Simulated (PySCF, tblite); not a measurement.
**C4H9B2BrO: geometry, infrared bands and NMR shifts**

Aim: predict the infrared bands and NMR shifts of C4H9B2BrO (`BrB1CCBCCO1`).

The runs use tblite 0.8.0 and PySCF 2.14.0, with density-fitted response routines of our own; the level of theory stands in each step. All values are computed, except where a source is named. Atoms are numbered from 0 throughout.

## 1. The starting structure

17 atoms, charge 0, multiplicity 1; geometry from: force field or distance geometry start.

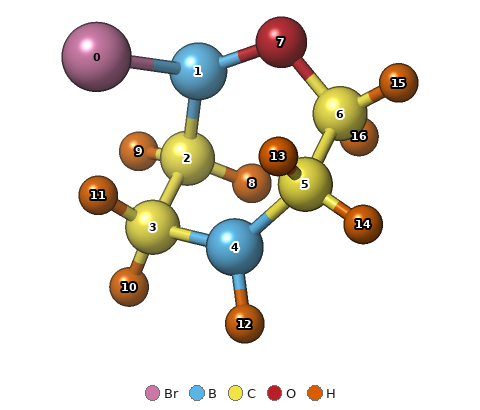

As it starts; bromine pink, boron blue, carbon yellow, oxygen red, hydrogen orange, atoms numbered.

## 2. Optimising the geometry with GFN2-xTB

Job settings and geometry (Å):

```
{"job": {"kind": "relax", "xc": "GFN2-xTB", "basis": "xTB"}, "charge": 0, "multiplicity": 1}
Br    -1.070700     0.588100     2.546800
B     -0.398900     1.390800     0.819600
C     -1.261500     0.894600    -0.401200
C     -1.536700    -0.569700    -0.136700
B     -0.117300    -1.273200    -0.341000
C      1.330000    -0.831100     0.076100
C      1.634900     0.623300    -0.143700
O      1.077200     1.460700     0.840300
H     -0.697700     0.940900    -1.358000
H     -2.237900     1.412800    -0.483000
H     -2.306200    -0.981400    -0.807000
H     -1.856300    -0.644200     0.928000
H     -0.220700    -2.233200    -1.012300
H      1.522900    -1.146100     1.130200
H      2.061900    -1.397700    -0.534100
H      2.736500     0.763400    -0.010600
H      1.333400     1.013900    -1.123200
```

Started as:

```
$ OMP_NUM_THREADS=1 python probes_run.py task.json out
```

The driver reads the jobs from task.json and runs them one after another.

Standard output:

```text
step      E/eV     max force
  0    -646.93738    3.690
  1    -647.41842    1.764
  2    -647.63558    2.359
  3    -647.77693    1.256
  4    -647.99523    0.831
  5    -648.05272    0.816
  6    -648.16970    0.925
  7    -648.23405    0.672
  8    -648.29806    0.618
  9    -648.34965    0.612
 10    -648.40622    0.571
 11    -648.46041    0.523
 12    -648.51710    0.532
 13    -648.57153    0.469
 14    -648.60904    0.471
 15    -648.63553    0.436
 16    -648.66101    0.348
 17    -648.68238    0.355
 18    -648.69896    0.324
 19    -648.71081    0.224
 20    -648.71869    0.280
 21    -648.72496    0.255
 22    -648.73152    0.248
 23    -648.73960    0.186
 24    -648.74539    0.193
 25    -648.75049    0.173
 26    -648.75495    0.198
 27    -648.75948    0.161
 28    -648.76350    0.147
 29    -648.76673    0.125
 30    -648.76918    0.118
 31    -648.77113    0.108
 32    -648.77272    0.092
 33    -648.77396    0.067
 34    -648.77480    0.071
 35    -648.77531    0.056
 36    -648.77569    0.042
 37    -648.77605    0.044
 38    -648.77642    0.051
 39    -648.77680    0.047
 40    -648.77721    0.048
 41    -648.77766    0.047
 42    -648.77814    0.051
 43    -648.77858    0.061
 44    -648.77896    0.055
 45    -648.77930    0.049
 46    -648.77968    0.049
 47    -648.78014    0.053
 48    -648.78067    0.055
 49    -648.78123    0.081
 50    -648.78173    0.070
 51    -648.78209    0.046
 52    -648.78232    0.032
 53    -648.78251    0.045
 54    -648.78274    0.065
 55    -648.78304    0.066
 56    -648.78335    0.042
 57    -648.78360    0.036
 58    -648.78383    0.036
 59    -648.78408    0.052
 60    -648.78441    0.060
 61    -648.78476    0.051
 62    -648.78505    0.039
 63    -648.78529    0.038
 64    -648.78549    0.038
 65    -648.78568    0.032
 66    -648.78584    0.027
 67    -648.78598    0.028
 68    -648.78610    0.024
 69    -648.78620    0.024
 70    -648.78629    0.021
 71    -648.78635    0.020
 72    -648.78640    0.017
 73    -648.78644    0.014
 74    -648.78648    0.015
 75    -648.78652    0.014
 76    -648.78657    0.014
 77    -648.78660    0.012
 78    -648.78663    0.011
 79    -648.78666    0.013
 80    -648.78669    0.015
 81    -648.78672    0.014
 82    -648.78674    0.010
```

The steps of the relaxation: (not every step is listed)

| step | energy from step 0 (eV) | largest force (eV/Å) |
| --- | --- | --- |
| 0 | 0.0000 | 3.6904 |
| 1 | -0.4810 | 1.7642 |
| 2 | -0.6982 | 2.3587 |
| 3 | -0.8396 | 1.2561 |
| 4 | -1.0579 | 0.8314 |
| 5 | -1.1153 | 0.8158 |
| 6 | -1.2323 | 0.9252 |
| 7 | -1.2967 | 0.6724 |
| 8 | -1.3607 | 0.6180 |
| 14 | -1.6717 | 0.4707 |
| 20 | -1.7813 | 0.2805 |
| 26 | -1.8176 | 0.1982 |
| 32 | -1.8353 | 0.0919 |
| 38 | -1.8390 | 0.0508 |
| 44 | -1.8416 | 0.0552 |
| 50 | -1.8444 | 0.0700 |
| 56 | -1.8460 | 0.0420 |
| 62 | -1.8477 | 0.0387 |
| 68 | -1.8487 | 0.0237 |
| 74 | -1.8491 | 0.0153 |
| 77 | -1.8492 | 0.0120 |
| 78 | -1.8492 | 0.0107 |
| 79 | -1.8493 | 0.0130 |
| 80 | -1.8493 | 0.0150 |
| 81 | -1.8493 | 0.0143 |
| 82 | -1.8494 | 0.0102 |

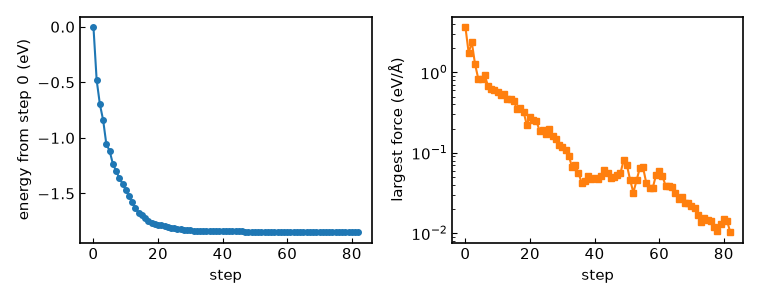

Energy and largest force along the relaxation.

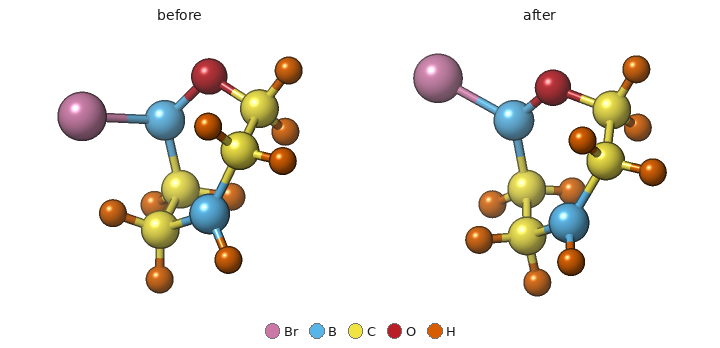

Before and after, at one scale.

Distances of close pairs at the start and the end, largest changes first:

| bond | before (Å) | after (Å) | change (Å) |
| --- | --- | --- | --- |
| B1–O7 | 1.478 | 1.326 | -0.152 |
| Br0–B1 | 2.020 | 1.898 | -0.122 |
| C2–C3 | 1.513 | 1.546 | +0.032 |
| C5–C6 | 1.502 | 1.530 | +0.028 |
| C3–B4 | 1.597 | 1.573 | -0.025 |
| C6–H15 | 1.118 | 1.095 | -0.023 |
| C5–H13 | 1.117 | 1.097 | -0.020 |
| C2–H8 | 1.112 | 1.095 | -0.016 |

The end geometry stands in the next job.

## 3. Vibrational analysis with GFN2-xTB

Job settings and geometry (Å):

```
{"job": {"kind": "ir", "xc": "GFN2-xTB", "basis": "xTB"}, "charge": 0, "multiplicity": 1}
Br    -1.091627     2.073975     2.600071
B     -0.399576     1.310060     1.006762
C     -1.347278     0.897835    -0.202783
C     -1.412516    -0.640040    -0.342465
B     -0.078678    -1.469556    -0.417825
C      1.390934    -0.947975    -0.161704
C      1.648840     0.555042    -0.034646
O      0.914373     1.133081     1.026550
H     -0.959959     1.308620    -1.141523
H     -2.362674     1.286639    -0.088671
H     -2.048644    -0.888672    -1.198176
H     -1.959911    -1.039184     0.521753
H     -0.183610    -2.620020    -0.627432
H      1.726726    -1.427037     0.766006
H      2.061856    -1.332452    -0.934748
H      2.702403     0.750195     0.191613
H      1.392343     1.061518    -0.972694
```

Standard output:

```text
mode    cm-1     km/mol
  1      68.8      3.13
  2     120.4      1.53
  3     139.1      5.53
  4     213.0      2.66
  5     244.0      3.37
  6     275.4      0.64
  7     291.4      2.38
  8     410.1      9.09
  9     495.1     24.11
 10     535.9     10.18
 11     543.3      3.21
 12     659.5     28.75
 13     681.0     33.85
 14     747.2      3.54
 15     831.4    167.83
 16     848.3     11.77
 17     881.7     23.11
 18     944.5     21.06
 19     966.7      4.79
 20     995.0    105.63
 21    1058.2     18.49
 22    1081.7     44.00
 23    1100.9     33.28
 24    1164.1     15.10
 25    1178.3     83.25
 26    1192.7     31.64
 27    1229.1     22.98
 28    1273.5     13.10
 29    1307.9     97.01
 30    1314.3    216.40
 31    1326.9      9.90
 32    1357.2    135.12
 33    1437.2     13.54
 34    1452.4     21.84
 35    1477.4      5.09
 36    1501.2      6.06
 37    2615.1    149.70
 38    2904.7     18.75
 39    2910.8     16.05
 40    2929.8     29.31
 41    2939.1     56.30
 42    2943.3     25.34
 43    2946.5     40.96
 44    2967.4     18.86
 45    2972.1     57.08
```

The strongest bands and the atoms that carry them (share of the mass-weighted mode):

| cm⁻¹ | km/mol | atoms |
| --- | --- | --- |
| 831 | 167.8 | B4 25 %, H12 13 %, C5 13 %, C3 10 % |
| 995 | 105.6 | B1 20 %, O7 19 %, H14 15 %, H12 12 % |
| 1178 | 83.2 | B4 19 %, H9 19 %, C3 10 % |
| 1308 | 97.0 | H16 35 %, H13 17 %, B1 11 %, C5 11 % |
| 1314 | 216.4 | C5 19 %, B1 15 %, H14 14 %, H15 12 % |
| 1357 | 135.1 | H15 30 %, B1 24 %, O7 21 %, H16 15 % |
| 2615 | 149.7 | H12 92 % |
| 2972 | 57.1 | H9 82 % |

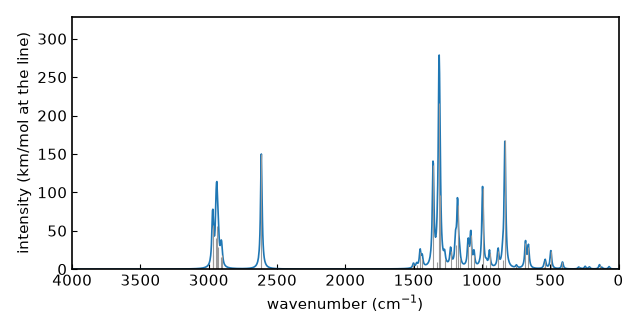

The infrared spectrum from these modes, unscaled. Lines are broadened to a width of 14 cm⁻¹ (Lorentzian).

## 4. Nuclear shieldings: PBE0/pcSseg-1

The job, as its differences from that of step 3:

```diff
@@ -1,2 +1,2 @@
-{"job": {"kind": "ir", "xc": "GFN2-xTB", "basis": "xTB"}, "charge": 0, "multiplicity": 1}
+{"job": {"kind": "nmr", "xc": "PBE0", "basis": "pcSseg-1"}, "charge": 0, "multiplicity": 1}
 Br    -1.091627     2.073975     2.600071
```

With the program's defaults for keys left out, this is: GIAO PBE0/pcSseg-1 NMR shielding, non-relativistic, gas phase.

Standard output:

```text
coarse grid: 65840 points
cycle   1  E = -2855.9653024280  dE = -2.050e-01  |g| = 9.355e-01  |ddm| = 3.747e+00
cycle   2  E = -2855.8800171164  dE =  8.529e-02  |g| = 1.011e+00  |ddm| = 1.169e+00
cycle   3  E = -2856.0457488056  dE = -1.657e-01  |g| = 2.871e-01  |ddm| = 8.971e-01
cycle   4  E = -2856.0596003954  dE = -1.385e-02  |g| = 6.047e-02  |ddm| = 2.165e-01
cycle   5  E = -2856.0603443595  dE = -7.440e-04  |g| = 1.559e-02  |ddm| = 5.756e-02
cycle   6  E = -2856.0603994385  dE = -5.508e-05  |g| = 2.453e-03  |ddm| = 1.486e-02
cycle   7  E = -2856.0604006661  dE = -1.228e-06  |g| = 1.114e-03  |ddm| = 3.313e-03
final grid: 139880 points
cycle   8  E = -2856.0604139193  dE =  1.297e-07  |g| = 1.360e-03  |ddm| = 2.809e-03
cycle   9  E = -2856.0604136021  dE =  3.172e-07  |g| = 1.749e-03  |ddm| = 3.038e-03
cycle  10  E = -2856.0604144151  dE = -8.130e-07  |g| = 9.721e-05  |ddm| = 1.754e-03
cycle  11  E = -2856.0604144168  dE = -1.715e-09  |g| = 1.032e-05  |ddm| = 7.230e-05
cycle  12  E = -2856.0604144168  dE = -1.546e-11  |g| = 5.895e-06  |ddm| = 1.314e-05
converged SCF energy = -2856.0604144168

GIAO shielding tensors (ppm)
atom      isotropic    diamagn.    paramagn.     s11        s22        s33       span
  0 Br    2342.276    3125.369    -783.093   1882.022   2400.994   2743.813    861.792
  1 B       53.207     190.499    -137.292     24.684     53.628     81.310     56.626
  2 C      166.753     252.112     -85.360    153.814    168.772    177.672     23.858
  3 C      159.397     250.811     -91.413    130.457    168.637    179.097     48.640
  4 B       11.193     188.462    -177.269    -68.153    -17.318    119.050    187.203
  5 C      150.491     252.113    -101.622    123.139    155.690    172.643     49.504
  6 C      119.951     244.163    -124.212     88.611    105.849    165.392     76.780
  7 O      125.230     392.548    -267.318    -28.822    102.132    302.380    331.202
  8 H       29.957      31.809      -1.852     27.507     28.148     34.216      6.709
  9 H       30.105      30.174      -0.069     25.284     29.912     35.118      9.835
 10 H       29.424      29.560      -0.136     24.261     27.731     36.281     12.019
 11 H       30.096      29.990       0.106     24.693     30.047     35.547     10.854
 12 H       24.020      29.404      -5.384     19.079     26.381     26.599      7.521
 13 H       29.713      29.619       0.094     25.595     28.710     34.834      9.239
 14 H       29.804      29.420       0.384     25.384     27.855     36.172     10.788
 15 H       27.204      28.134      -0.930     22.000     27.071     32.540     10.540
 16 H       27.068      30.685      -3.617     23.624     26.753     30.828      7.203
```

Run time: 63 s. Hardware: 1 thread of Arm Neoverse V1, shared host; peak memory 0.93 GiB.

The references, computed at this level on geometries of the same kind, shield at (ppm): ¹H TMS 31.72, ¹³C TMS 186.9, ¹⁷O H2O 336.1, ¹¹B BF3·OEt2 100.1, ⁷⁹Br HBr 2622. Their shielding less the atom's gives the shift. The references are single molecules in the gas phase, so shifts against H2O, NH3, PH3, H3PO4 or CFCl3 are not on the usual liquid scales and can be off by tens of ppm. Atoms listed in one row are averaged.

| atoms | environment | σ (ppm) | δ (ppm) | δ scaled to CDCl3 |
| --- | --- | --- | --- | --- |
| C6 | sp3 CH2 bonded to O | 120.0 | 67.0 | 63.5 |
| C5 | sp3 CH2 bonded to B | 150.5 | 36.4 | 33.6 |
| C3 | sp3 CH2 bonded to B | 159.4 | 27.5 | 25.0 |
| C2 | sp3 CH2 bonded to B | 166.8 | 20.2 | 17.8 |
| H12 | hydrogen on a boron bonded to 2 C, in a 7-membered ring | 24.02 | 7.70 | – |
| H15, H16 | hydrogen on an sp3 CH2 bonded to O | 27.14 | 4.58 | 4.42 |
| H13, H14 | hydrogen on an sp3 CH2 bonded to B | 29.76 | 1.96 | 1.95 |
| H10, H11 | hydrogen on an sp3 CH2 bonded to B | 29.76 | 1.96 | 1.95 |
| H8, H9 | hydrogen on an sp3 CH2 bonded to B | 30.03 | 1.69 | 1.69 |
| Br0 | bromine bonded to B | 2342 | 280 | – |
| B4 | boron bonded to 2 C, H, in a 7-membered ring | 11.2 | 88.9 | – |
| B1 | boron bonded to C, Br, O, in a 7-membered ring | 53.2 | 46.9 | – |
| O7 | oxygen bonded to C, B, in a 7-membered ring | 125.2 | 210.8 | – |

The scaled column applies a straight-line fit of computed shieldings to shifts measured in CDCl3, with any fitted terms for Cl, Br or S neighbours (root-mean-square error 0.16 ppm for H, 1.9 ppm for C).

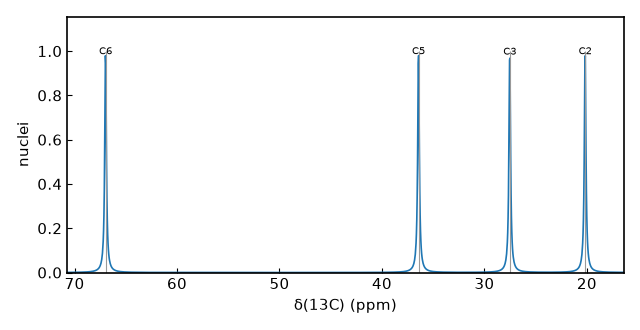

¹³C lines at the computed shifts, without couplings. Lines are broadened to a width of 0.19 ppm (Lorentzian).

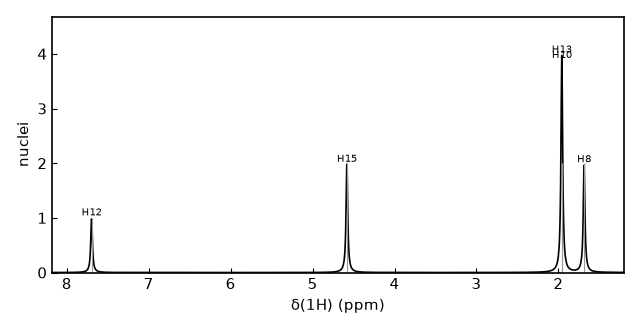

¹H lines at the computed shifts, without couplings. Lines are broadened to a width of 0.02 ppm (Lorentzian).

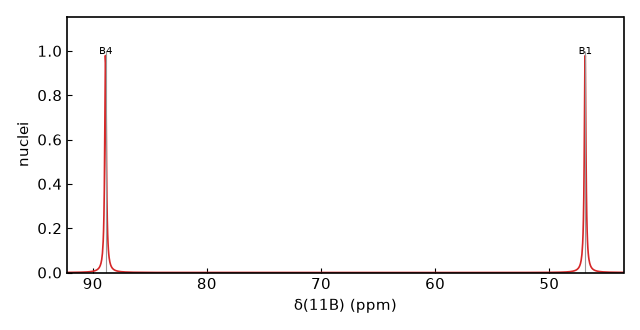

¹¹B lines at the computed shifts, without couplings. Lines are broadened to a width of 0.17 ppm (Lorentzian).

Charges from the same density, by scheme (e):

| atoms | Mulliken | IAO | Hirshfeld | ESP fit |
| --- | --- | --- | --- | --- |
| Br0 | -0.29 | -0.06 | -0.10 | -0.16 |
| B1 | 0.58 | 0.27 | 0.19 | 0.22 |
| C2 | -0.41 | -0.42 | -0.15 | -0.03 |
| C3 | -0.49 | -0.39 | -0.13 | -0.20 |
| B4 | 0.36 | 0.19 | 0.18 | 0.45 |
| C5 | -0.51 | -0.42 | -0.14 | -0.34 |
| C6 | 0.10 | -0.04 | 0.02 | 0.32 |
| O7 | -0.45 | -0.36 | -0.16 | -0.39 |

Mulliken charges:

Br0 -0.29; B1 0.58; C2 -0.41; C3 -0.49; B4 0.36; C5 -0.51; C6 0.10; O7 -0.45; H8 0.13; H9 0.13; H10 0.15; H11 0.15; H12 0.02; H13 0.15; H14 0.14; H15 0.13; H16 0.11

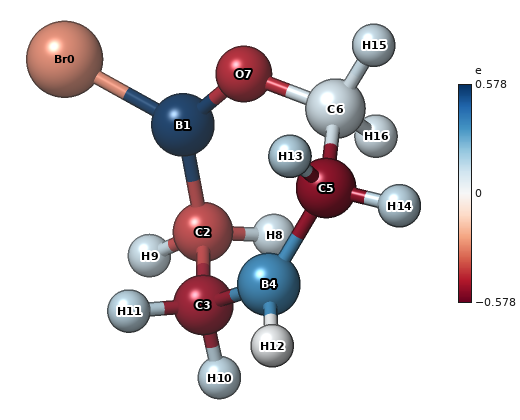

Mulliken charges, as colours on the atoms.

Mayer bond orders: Br0–B1 1.04, B1–C2 0.98, C2–C3 1.03, C3–B4 1.02, B4–C5 0.99, C5–C6 1.05, C6–O7 0.85, O7–B1 1.27.

Ring of atoms B1, C2, C3, B4, C5, C6, O7: NICS(0) 2.1, NICS(1) -0.5, NICS(1)zz 4.6 ppm (means of both faces; NICS(1) differs between them: -1.8 and 0.8).

## 5. What came out

| quantity | value |
| --- | --- |
| strongest single infrared mode (GFN2-xTB) | 1314 cm⁻¹, 216 km/mol |
| zero-point energy (GFN2-xTB) | 82.2 kcal/mol |
| ¹³C shifts against TMS (PBE0/pcSseg-1) | 67.0, 36.4, 27.5, 20.2 ppm |
| ¹H shifts against TMS (PBE0/pcSseg-1, means over atoms taken as alike) | 7.70, 4.58, 1.96, 1.96, 1.69 ppm |
| ⁷⁹Br shifts against HBr (PBE0/pcSseg-1) | 280 ppm |
| ¹¹B shifts against BF3·OEt2 (PBE0/pcSseg-1) | 88.9, 46.9 ppm |
| ¹⁷O shifts against H2O (PBE0/pcSseg-1) | 210.8 ppm |

What this shows: Over 82 steps the energy fell by 1.849 eV; of the close pairs, B1–O7 changed most, 1.478 to 1.326 Å. All 45 modes are real, so the xTB geometry is a minimum. The strongest single mode, at 1314 cm⁻¹, has its largest shares on C5, B1, H14 and H15 (the list is cut at 4 atoms). Unscaled tight-binding wavenumbers are off by several per cent, some by more. Its intensities can rank the bands wrongly. C6 (sp3 CH2 bonded to O) lies farthest downfield among carbon, at 67.0 ppm; deshielded by the electronegative neighbour. At PBE0/pcSseg-1: The widest tensor belongs to Br0: span 862 ppm, with a paramagnetic part of -783 ppm. Spin-orbit coupling is left out, which matters for shieldings and couplings at and beside the heavy atoms.
